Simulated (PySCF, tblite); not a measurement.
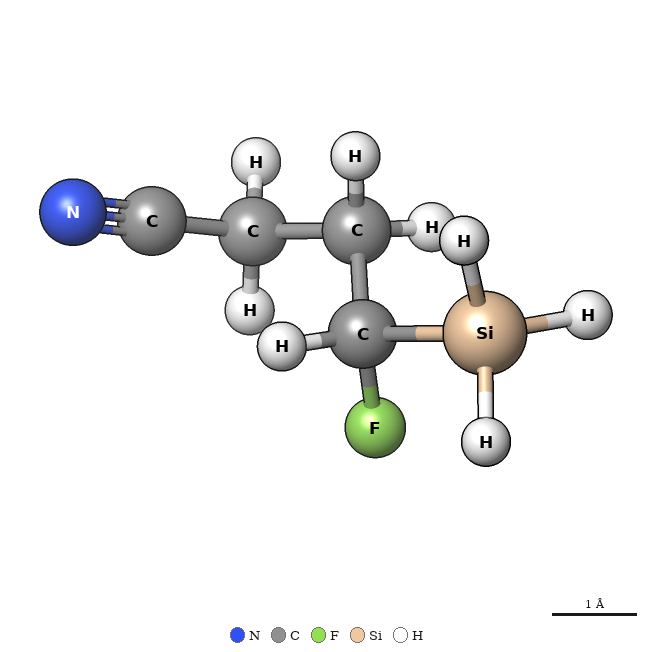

Ball-and-stick drawing of a structure.

The computed structure is the end point of a GFN2-xTB optimisation. A GFN2-xTB frequency run at this geometry shows a minimum.

What does the picture show?

The molecule is C4H8FNSi. As SMILES it reads `N#CCC[C@@H](F)[SiH3]`. It has no ring. Among its groups: nitrile, C–F bond, Si–H bond. The point group is C1. Coordination: 1 C linear; 3 C tetrahedral; 1 Si tetrahedral.

More results for the same structure follow; atom numbers are the same in all pictures, views and colours differ.

**Shape**

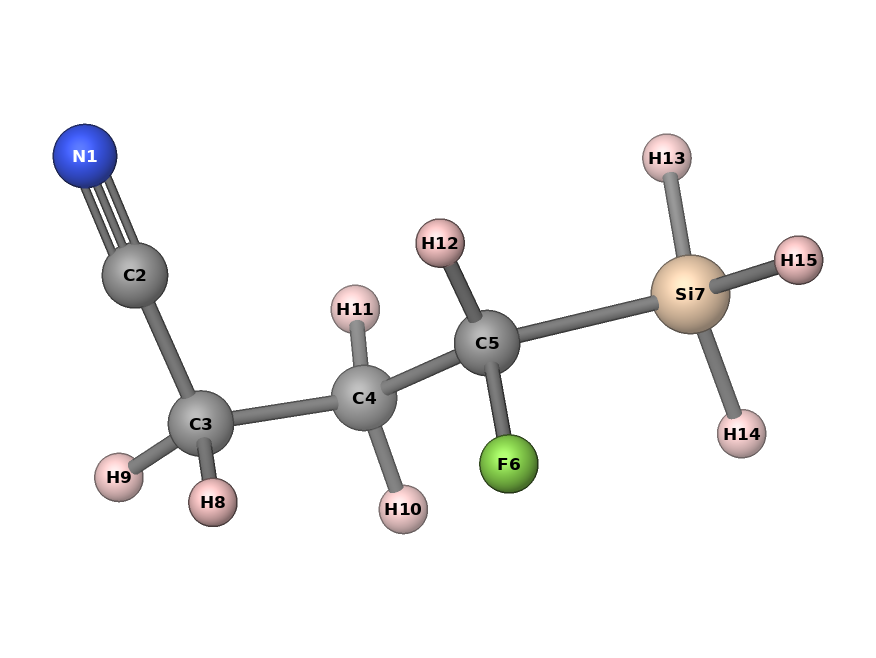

Distant atoms are faded towards the background colour. A GFN2-xTB frequency run at this geometry shows a minimum.

Which atoms or bonds are stereogenic?

Answer. Centres: C5.

Assign CIP descriptors.

Answer. C5: S (priorities Si7 > F6 > C4 > H12).

**Electronic properties**

A GFN2-xTB frequency run at this geometry shows a minimum. Level of theory: PBE0/pcSseg-1, gas phase (PySCF 2.14.0).

Estimate the dipole moment.

Answer. 3.49 D.

Give the HOMO energy (Kohn–Sham orbital) at this level.

Answer. −8.67 eV.

Estimate the HOMO–LUMO gap.

Answer. 8.96 eV.

**Quadrupole coupling**

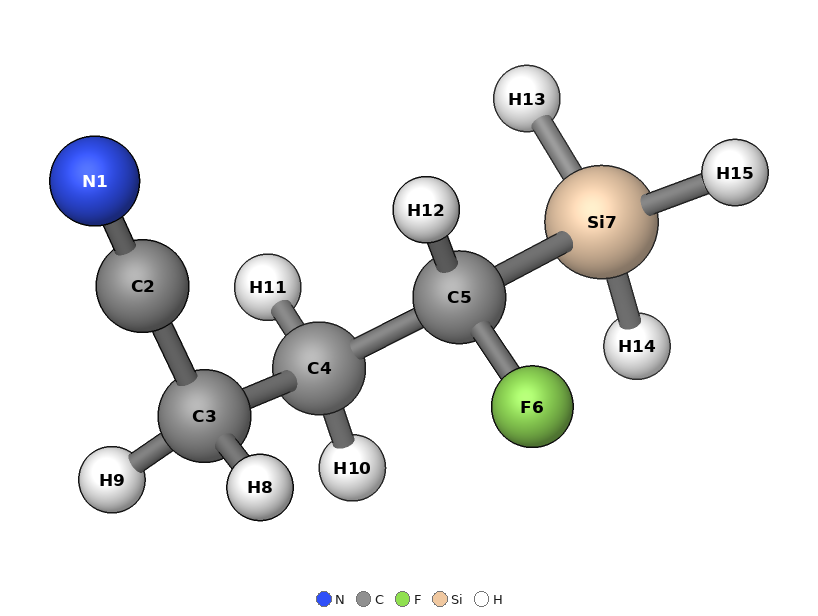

A GFN2-xTB frequency run at this geometry shows a minimum. Electric field gradients from the ground-state density, PBE0/pcSseg-1 (PySCF 2.14.0), non-relativistic apart from any core potentials.

Give the largest field-gradient component, the quadrupole coupling constant and the asymmetry for 14N at N1 (Q = 20.44 mb), 2H at H8 (Q = 2.86 mb), 2H at H9 (Q = 2.86 mb), 2H at H10 (Q = 2.86 mb), 2H at H11 (Q = 2.86 mb).

```csv
atom,V_zz (a.u.),e²qQ/h (MHz),η
N1,−0.970,−4.66,0.05
H8,0.292,0.196,0.04
H9,0.297,0.200,0.04
H10,0.300,0.201,0.04
H11,0.299,0.201,0.04
```

**NMR shielding**

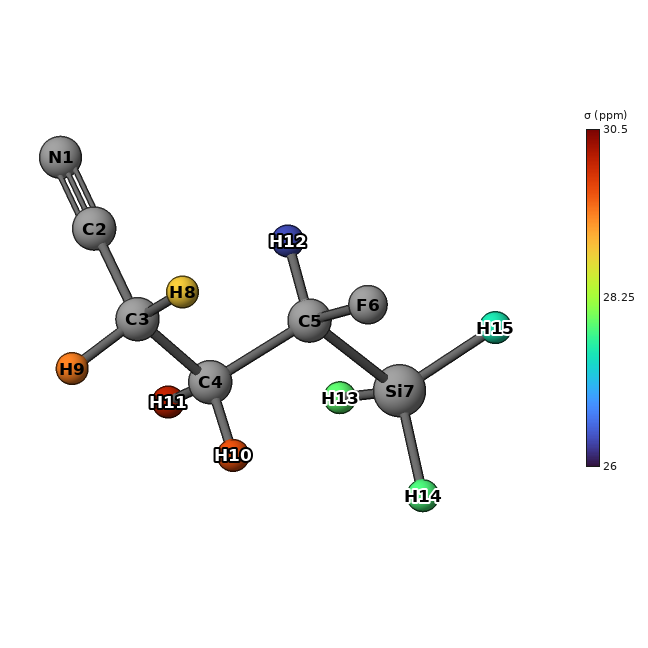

Atoms are coloured by their isotropic NMR shieldings (H only, the others grey). A GFN2-xTB frequency run at this geometry shows a minimum. Method: GIAO PBE0/pcSseg-1 NMR shielding, non-relativistic, gas phase (PySCF 2.14.0).

Which H atom is the most shielded (lowest chemical shift)?

Answer. H11 (30.06 ppm).

Which H atom is the least shielded (highest chemical shift)?

Answer. H12 (26.37 ppm).

How wide is the range of H shifts?

Answer. 3.69 ppm.

List the isotropic NMR shieldings of the H atoms.

```tsv
atom	σ (ppm)
H8	28.88
H9	29.36
H10	29.64
H11	30.06
H12	26.37
H13	27.90
H14	27.84
H15	27.53
```

**Charges**

The questions are on Mulliken charges. A GFN2-xTB frequency run at this geometry shows a minimum. Level of theory: PBE0/pcSseg-1, gas phase (PySCF 2.14.0).

Give the Mulliken charges atom by atom.

```csv
atom,value (e)
N1,−0.25
C2,0.04
C3,−0.19
C4,−0.26
C5,−0.10
F6,−0.34
Si7,0.51
H8,0.18
H9,0.17
H10,0.15
H11,0.15
H12,0.15
H13,−0.08
H14,−0.08
H15,−0.07
```

Mulliken values depend strongly on the basis set and can even reverse the polarity of a bond. The geometry is semi-empirical. Around Si such bond lengths and angles can be off by a tenth of an ångström or more and by several degrees, and values that hang on the shape move with them.

Wall times with 15 atoms in the input: PBE0/pcSseg-1 NMR shielding in PySCF, 38 s, on one thread of Arm Neoverse N1. Time covers all that its run computed. The hosts were shared with other jobs, which can slow a run.
